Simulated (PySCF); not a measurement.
**NMR shielding calculation of AlHClF2 (charge −1)**

System: AlHClF2, charge −1, SMILES [F][AlH-]([F])[Cl].
Method: GIAO PBE0/pcSseg-1 NMR shielding, non-relativistic, gas phase (PySCF 2.14.0).

The geometry comes from this level: PBE0-D3(BJ)/ma-def2-SVP. Figures and captions count atoms from 1; the log counts them from 0 in places.

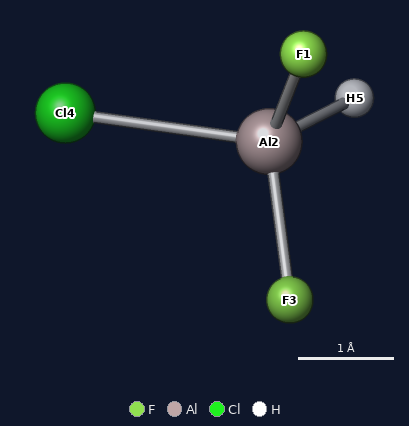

**Figure 1.** The structure (ball-and-stick view, seen at a tilt; atoms are numbered from 1 in the order of the input). Sticks mark near contacts. Bond lengths as drawn: Al–Cl 2.21 Å, Al–F 1.72 Å and Al–H 1.60 Å.

### Input file
```
{"job": {"kind": "nmr", "xc": "PBE0", "basis": "pcSseg-1", "pop": false}, "charge": -1, "multiplicity": 1}
F     -0.885584    -1.315385     0.201605
Al     0.039169    -0.124164    -0.622521
F     -0.840484     1.351600    -0.636461
Cl     1.882576     0.220300     0.555160
H      0.418129    -0.596936    -2.107503
```

The first line tells a small driver script what to run in PySCF; the rest is the geometry in Å.

Launch command:
```bash
OMP_NUM_THREADS=1 python <driver script> task.json out
```

### Output
```
coarse grid: 6040 points
cycle   1  E = -902.5679975737  dE = -1.324e-01  |g| = 8.613e-01  |ddm| = 1.911e+00
cycle   2  E = -902.4339161605  dE =  1.341e-01  |g| = 1.323e+00  |ddm| = 1.361e+00
cycle   3  E = -902.6908832858  dE = -2.570e-01  |g| = 6.472e-02  |ddm| = 7.998e-01
cycle   4  E = -902.6917796826  dE = -8.964e-04  |g| = 2.661e-02  |ddm| = 9.307e-02
cycle   5  E = -902.6918995944  dE = -1.199e-04  |g| = 3.117e-03  |ddm| = 2.351e-02
cycle   6  E = -902.6919018082  dE = -2.214e-06  |g| = 1.033e-03  |ddm| = 4.078e-03
final grid: 52216 points
cycle   7  E = -902.7236272159  dE = -2.808e-05  |g| = 2.906e-03  |ddm| = 7.716e-03
cycle   8  E = -902.7236274224  dE = -2.065e-07  |g| = 2.002e-03  |ddm| = 3.485e-03
cycle   9  E = -902.7236281020  dE = -6.796e-07  |g| = 3.901e-04  |ddm| = 2.006e-03
cycle  10  E = -902.7236281286  dE = -2.661e-08  |g| = 1.192e-04  |ddm| = 3.096e-04
cycle  11  E = -902.7236281307  dE = -2.033e-09  |g| = 2.792e-05  |ddm| = 9.272e-05
cycle  12  E = -902.7236281308  dE = -1.373e-10  |g| = 3.519e-06  |ddm| = 2.070e-05
```

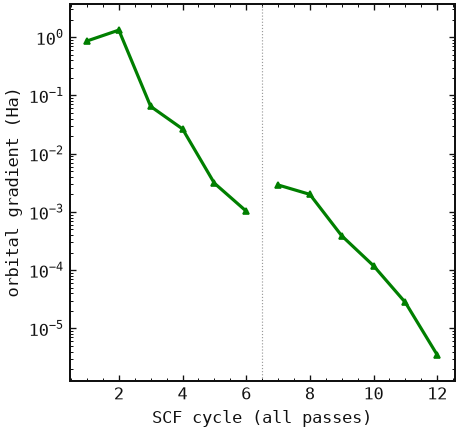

**Figure 2.** Convergence of the self-consistent field: orbital gradient against the SCF cycle. The dotted line marks the change from a coarse to the final integration grid. The first 6 cycles use a coarse grid, the final grid takes over at cycle 7, and the field converges after 12 cycles in all.

```
converged SCF energy = -902.7236281308

GIAO shielding tensors (ppm)
atom      isotropic    diamagn.    paramagn.     s11        s22        s33       span
  0 F      347.472     472.676    -125.203    293.942    325.378    423.097    129.154
  1 Al     483.405     791.355    -307.950    469.842    484.942    495.431     25.589
  2 F      347.394     472.548    -125.154    293.935    325.348    422.898    128.963
  3 Cl     985.330    1149.875    -164.544    918.050    932.725   1105.216    187.165
  4 H       27.720      28.770      -1.051     24.363     25.236     33.560      9.196
```

### Results in brief

| quantity | value |
| --- | --- |
| outcome | converged |
| total energy | −902.723628 hartree |
| HOMO | −3.50 eV |
| LUMO | 6.28 eV |
| isotropic shielding, F | 347.4 to 347.5 ppm |
| isotropic shielding, Al | 483.4 ppm |
| isotropic shielding, Cl | 985.3 ppm |
| isotropic shielding, H | 27.7 ppm |
| hardware | 1 CPU thread, shared host |
| wall time | 2.6 s |
| peak memory | 0.39 GiB |

Hardware used: one thread of Arm Neoverse V1. The machine was shared with other jobs.
